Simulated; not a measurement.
CH5AlBN

The calculation's input:

```
crystal:
  periodic: [false, false, false]
  atoms:
    - { symbol: B, position_ang: [-1.0998, 1.2248, -1.3796] }
    - { symbol: Al, position_ang: [0.4178, 0.1364, -0.6724] }
    - { symbol: C, position_ang: [0.2482, -0.7182, 1.0773] }
    - { symbol: "N", position_ang: [-0.9403, -0.56659, 1.72754] }
    - { symbol: H, position_ang: [-2.1253, 1.3912, -0.7612] }
    - { symbol: H, position_ang: [-1.0671, 1.8029, -2.4513] }
    - { symbol: H, position_ang: [1.7741, -0.0353, -1.54] }
    - { symbol: H, position_ang: [0.98711, -1.33353, 1.45537] }
    - { symbol: H, position_ang: [-0.99379, -1.05749, 2.68243] }
basis:
  gaussian: { orbitals: def2-SVP }
hamiltonian:
  xc: pbe
  dispersion: d4
relax:
  f_tol: 0.015
  max_steps: 40
output:
  orbitals: {}
```

Launched as:

```sh
dft run input.yaml --threads 1 --pin off --max-ram 2048MiB --backend cpu --events-out ev --progress --plain --runs-dir out
```

The fields are those of the relaxed geometry.

Method: RKS PBE-D4/def2-SVP.

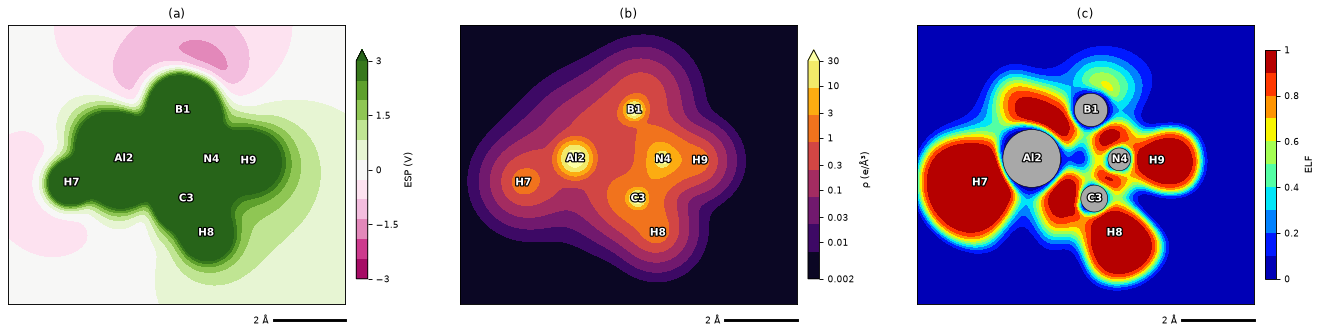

Figure 1. (a) molecular electrostatic potential; (b) total electron density; (c) electron localisation function on the plane of atoms Al2, C3 and H8. Grey discs cover the atomic cores in the ELF map.

Q: Describe what can be read from this map.

A:
- The section cuts through B, Al, C, N and H sites.
- C–N (1.30 Å): ρ at the midpoint is about 2.6 e/Å³; the ELF peaks at about 0.90 between the atoms: localised, covalent bonding.
- B–N (1.59 Å): the density is about 1.3 e/Å³ at the midpoint; the ELF peaks at about 0.95 between the atoms: a polar covalent bond.
- C–Al (2.08 Å): the density is about 0.54 e/Å³ at the midpoint; the ELF peaks at about 0.95 between the atoms: a polar covalent bond.
- Al–B (2.15 Å): ρ is about 0.51 e/Å³ halfway; the ELF peaks at about 0.95 between the atoms; a covalent bond.
- N–H (1.04 Å): the density is about 2.7 e/Å³ at the midpoint; the ELF climbs to about 1 towards the hydrogen, as it does in any bond to H: a covalent bond by its length.
- In this plane, outside the dense part of the molecule, the potential is most negative (−1.5 V) near H5 and H6, which lies off the plane.

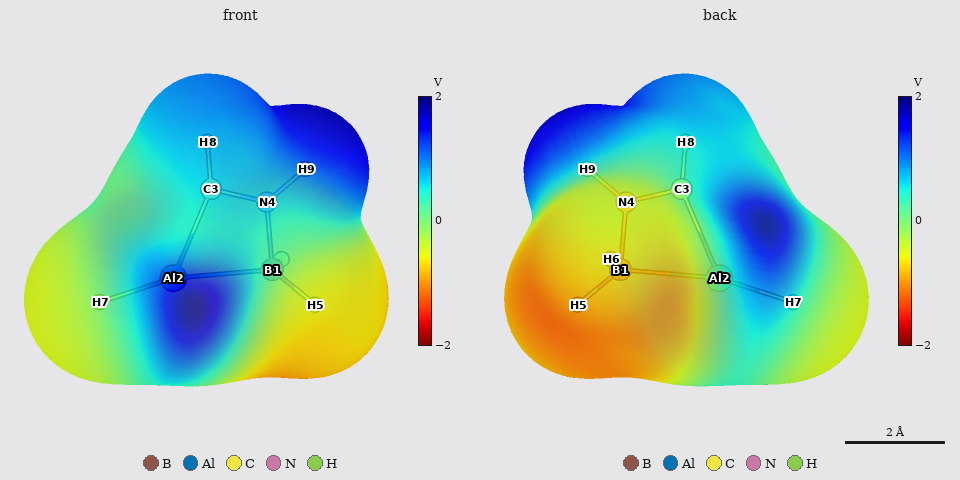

Figure 2. The molecular electrostatic potential painted on the density surface at 0.001 e/bohr³, seen from the front and from behind; the colour scale runs from red (negative) to blue (positive).

Q: Which sites attract a positive test charge, and which a negative one?

A: A positive charge is drawn to the negative regions and a negative charge to the positive ones. The most negative region (about −1.3 V) lies over H6, the most positive (about +1.8 V) over Al2 and H9.

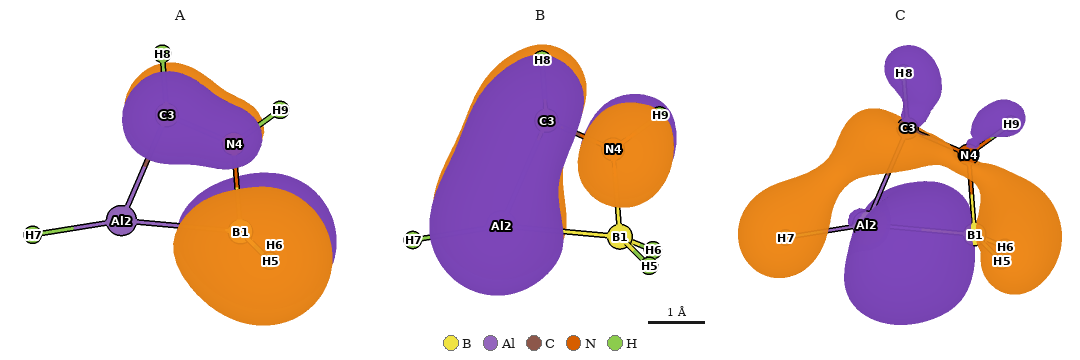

Figure 3. Three frontier orbitals at ±0.08 Å⁻³ᐟ² (orange and purple are the two phases), in no order.

Q: Which picture is the HOMO−1, the HOMO and the LUMO?

A: A is the HOMO−1 (−6.53 eV). By Hirshfeld shares it lies mainly on B1 (about 35 %), H5 (about 25 %), H6 (about 25 %), C3 (about 10 %) and N4 (about 5 %). C is the HOMO (−5.08 eV). Its weight (Hirshfeld) is mainly on Al2 (about 35 %), B1 (about 35 %), H7 (about 5 %) and C3 (about 5 %). B is the LUMO (−3.10 eV). By Hirshfeld shares it lies mainly on C3 (about 35 %), Al2 (about 30 %) and N4 (about 25 %).

Q: What is the HOMO–LUMO gap?

A: 1.98 eV between the orbital energies.

Run time: the PBE-D4/def2-SVP relaxation behind this (9 atoms in its input) took 74 s on one thread of Arm Neoverse V2, with a peak memory of 0.14 GiB. The host was shared, and the program was a development build.
